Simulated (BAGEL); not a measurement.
# FCI/STO-3G (density fitting with cc-pvqz-jkfit) run of HBS (hydrogen boron sulfide)

What is the energy change on altering one bond length of HBS (hydrogen boron sulfide) at FCI/STO-3G (density fitting with cc-pvqz-jkfit)? 

The calculation is run with BAGEL 1.2.2.

3 further runs of the same task are left out: 3 set aside as unsound or not needed.

## Step 1: The system as given

HBS: 3 atoms, total charge 0, spin state singlet. As SMILES, `B=S`. The shape is that of a PBE0-D4/def2-TZVP optimisation.

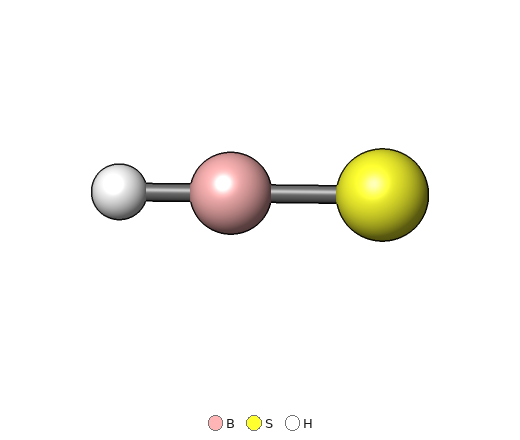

Viewed from a chosen angle; boron pink, sulfur yellow, hydrogen white.

## Step 2: The energy at FCI/STO-3G (density fitting with cc-pvqz-jkfit)

File job.json:

```json
{ "bagel" : [

{
  "title" : "molecule",
  "basis" : "sto-3g",
  "df_basis" : "cc-pvqz-jkfit",
  "angstrom" : true,
  "geometry" : [
    { "atom" : "B", "xyz" : [   -0.038660,   -0.014560,    0.134750 ] },
    { "atom" : "S", "xyz" : [    0.399170,    0.147640,   -1.393290 ] },
    { "atom" : "H", "xyz" : [   -0.360510,   -0.133080,    1.258530 ] }
  ]
},
{ "title" : "hf" },
{ "title" : "fci", "nstate" : 1, "ncore" : 6 }

]}
```

Launch:

```sh
$ BAGEL_NUM_THREADS=1 BAGEL job.json > job.out
```

Standard output:

```text
* using 1 threads per process

  ===============================================================
  ===============================================================

  *** Geometry ***

  { "atom" : "B", "xyz" : [     -0.073057,     -0.027514,      0.254641 ] },
  { "atom" : "S", "xyz" : [      0.754322,      0.278999,     -2.632937 ] },
  { "atom" : "H", "xyz" : [     -0.681265,     -0.251485,      2.378277 ] },

  Number of auxiliary basis functions:      305

  Since a DF basis is specified, we compute 2- and 3-index integrals:
    o Being stored without compression. Storage requirement is 0.001 GB

  Number of basis functions:       15
  Number of electrons      :       22

    * METHOD: MOLECULE                             0.04

  *** RHF ***

  === Nuclear Repulsion ===
    31.8010848270

      * DIIS with orbital gradients will be used.

  === RHF iteration (sto-3g) ===
      0       -418.03237301          0.03186354           0.00
      1       -418.06065404          0.03089856           0.00
      2       -418.11945872          0.00167679           0.00
      3       -418.11991169          0.00040650           0.00
      4       -418.11993146          0.00009120           0.00
      5       -418.11993286          0.00001851           0.00
      6       -418.11993291          0.00000082           0.00
      7       -418.11993291          0.00000005           0.00
      8       -418.11993291          0.00000000           0.00
    * SCF iteration converged.

    * Permanent dipole moment:
           (    0.108961,     0.040494,    -0.380185) a.u.

    * METHOD: HF                                   0.04

  ---------------------------
        FCI calculation
  ---------------------------

  Performs exactly the same way as Knowles & Handy 1984 CPL

  o alpha-beta strings
      length:           252
  o size of the space
      determinant space:  15876
      spin-adapted space: 5292

  o single displacement lists (alpha)
      length:          3150
  o single displacement lists (beta)
      length:          3150

     guess   0:   closed 11111....            open .........

  === FCI iteration ===

      0  0      -418.11993291     3.26e-03      0.01
      1  0      -418.21298437     1.80e-03      0.01
      2  0      -418.23386914     7.77e-04      0.01
      3  0      -418.23841039     3.01e-04      0.01
      4  0      -418.23888732     1.55e-04      0.01
      5  0      -418.23901419     6.39e-05      0.01
      6  0      -418.23903953     2.96e-05      0.01
      7  0      -418.23904313     1.32e-05      0.01
      8  0      -418.23904388     4.85e-06      0.01
      9  0      -418.23904400     1.92e-06      0.01
     10  0      -418.23904402     7.26e-07      0.01
     11  0      -418.23904402     2.31e-07      0.01
     12  0      -418.23904402     7.19e-08      0.01
     13  0      -418.23904402     2.63e-08      0.01
     14  0      -418.23904402     7.85e-09      0.01
     15  0      -418.23904402     2.39e-09      0.01
     16  0      -418.23904402     8.36e-10      0.01
     17  0      -418.23904402     2.48e-10      0.01
     18  0 *    -418.23904402     9.32e-11      0.01

     * ci vector, state   0, <S^2> = -0.0000
       22222....    -0.9472266053
       2222.2...     0.1226866376
       222.2.2..     0.1226866232
       222baba..     0.0827046563
       222abab..     0.0827046563
       2.222..2.     0.0565702663
       222aabb..     0.0530311680
       222bbaa..     0.0530311680

    * METHOD: FCI                                  0.23

  ===============================================================
```

It took 0.48 s on 1 thread of Arm Neoverse V2, shared host.

## Step 3: The distorted shape, same level

File input.json:

```json
{ "bagel": [

{
  "title": "molecule",
  "basis": "sto-3g",
  "df_basis": "cc-pvqz-jkfit",
  "angstrom": true,
  "geometry": [
    { "atom": "B", "xyz": [    0.009618,    0.003218,   -0.033820 ] },
    { "atom": "S", "xyz": [    0.447448,    0.165418,   -1.561860 ] },
    { "atom": "H", "xyz": [   -0.360510,   -0.133080,    1.258530 ] }
  ]
},
{
  "title": "hf"
},
{
  "title": "fci",
  "nstate": 1,
  "ncore": 6
}

]}
```

Launch:

```sh
$ BAGEL_NUM_THREADS=1 BAGEL input.json > input.out
```

Standard output:

```text
* using 1 threads per process

  ===============================================================
  ===============================================================

  *** Geometry ***

  { "atom" : "B", "xyz" : [      0.018175,      0.006081,     -0.063911 ] },
  { "atom" : "S", "xyz" : [      0.845554,      0.312595,     -2.951488 ] },
  { "atom" : "H", "xyz" : [     -0.681265,     -0.251485,      2.378277 ] },

  Number of auxiliary basis functions:      305

  Since a DF basis is specified, we compute 2- and 3-index integrals:
    o Being stored without compression. Storage requirement is 0.001 GB

  Number of basis functions:       15
  Number of electrons      :       22

    * METHOD: MOLECULE                             0.04

  *** RHF ***

  === Nuclear Repulsion ===
    31.3248548101

      * DIIS with orbital gradients will be used.

  === RHF iteration (sto-3g) ===
      0       -418.01052463          0.03181231           0.00
      1       -418.03971738          0.03085776           0.00
      2       -418.09784327          0.00195609           0.00
      3       -418.09846101          0.00046246           0.00
      4       -418.09848681          0.00010220           0.00
      5       -418.09848860          0.00002468           0.00
      6       -418.09848870          0.00000095           0.00
      7       -418.09848870          0.00000007           0.00
      8       -418.09848870          0.00000000           0.00
    * SCF iteration converged.

    * Permanent dipole moment:
           (    0.114839,     0.042665,    -0.400706) a.u.

    * METHOD: HF                                   0.05

  ---------------------------
        FCI calculation
  ---------------------------

  Performs exactly the same way as Knowles & Handy 1984 CPL

  o alpha-beta strings
      length:           252
  o size of the space
      determinant space:  15876
      spin-adapted space: 5292

  o single displacement lists (alpha)
      length:          3150
  o single displacement lists (beta)
      length:          3150

     guess   0:   closed 11111....            open .........

  === FCI iteration ===

      0  0      -418.09848870     3.29e-03      0.01
      1  0      -418.19553452     1.84e-03      0.01
      2  0      -418.21774333     8.28e-04      0.01
      3  0      -418.22291865     3.40e-04      0.01
      4  0      -418.22351611     1.77e-04      0.01
      5  0      -418.22368727     7.51e-05      0.01
      6  0      -418.22372288     3.93e-05      0.01
      7  0      -418.22372899     1.70e-05      0.01
      8  0      -418.22373038     6.80e-06      0.01
      9  0      -418.22373060     2.86e-06      0.01
     10  0      -418.22373064     1.03e-06      0.01
     11  0      -418.22373065     3.71e-07      0.01
     12  0      -418.22373065     1.30e-07      0.01
     13  0      -418.22373065     5.28e-08      0.01
     14  0      -418.22373065     1.54e-08      0.01
     15  0      -418.22373065     4.98e-09      0.01
     16  0      -418.22373065     1.83e-09      0.01
     17  0      -418.22373065     6.55e-10      0.01
     18  0      -418.22373065     2.46e-10      0.01
     19  0 *    -418.22373065     9.87e-11      0.01

     * ci vector, state   0, <S^2> = -0.0000
       22222....     0.9432889305
       222.2.2..    -0.1207219752
       2222.2...    -0.1207219689
       2.222..2.    -0.0819330364
       222baba..    -0.0814429780
       222abab..    -0.0814429780
       222aabb..    -0.0522121973
       222bbaa..    -0.0522121973

    * METHOD: FCI                                  0.24

  ===============================================================
```

Run time: 0.48 s. Hardware: 1 thread of Arm Neoverse V2, shared host.

## Step 4: Summary of results

At FCI/STO-3G (density fitting with cc-pvqz-jkfit), 6 core orbitals frozen:

```
                                                         quantity          value
                                        first shape: total energy  -418.23904 Eh
                                    distorted shape: total energy  -418.22373 Eh
energy change with the B1–H3 bond stretched from 1.175 to 1.351 Å       0.417 eV
```

**Reading.** With the B1–H3 bond stretched from 1.175 to 1.351 Å the energy rises by 0.42 eV (40.2 kJ/mol). The first shape isn't relaxed at this level, so the change isn't measured from a minimum. The minimal basis adds a large error of its own.
